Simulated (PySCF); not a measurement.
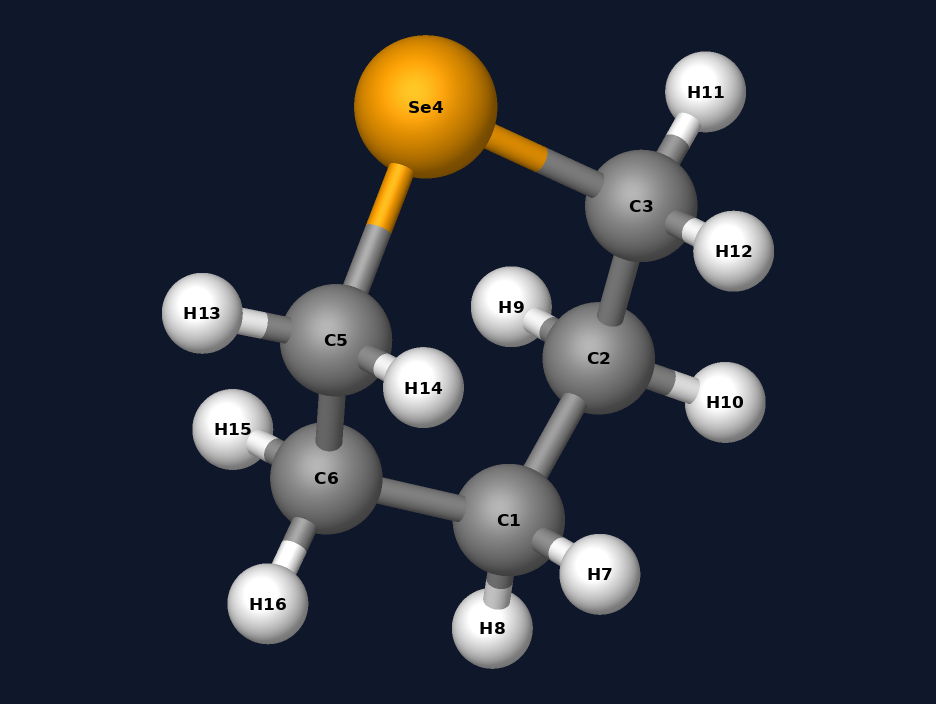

Every bond is drawn as one stick. The geometry was computed by an optimisation with PBE0-D3(BJ)/def2-SVP. No frequency run is at hand to confirm it as a minimum. Level of theory: PBE0/pcSseg-1 in acetone (IEF-PCM) (PySCF 2.14.0).

List the Mayer bond orders of C1–C2, C1–H7, C1–H8, C3–Se4, C2–C3, C3–H11, C3–H12, C2–H9, C2–H10 (one bond of each equivalent set).

```csv
bond,Mayer order,length (Å)
C1–C2,1.04,1.526
C1–H7,0.94,1.106
C1–H8,0.95,1.102
C3–Se4,1.01,1.954
C2–C3,1.01,1.520
C3–H11,0.94,1.100
C3–H12,0.93,1.102
C2–H9,0.94,1.103
C2–H10,0.94,1.104
```

Time and hardware: the PBE0/pcSseg-1 NMR shielding run behind this (16 atoms in its input) took 37 s on one thread (processor not recorded).
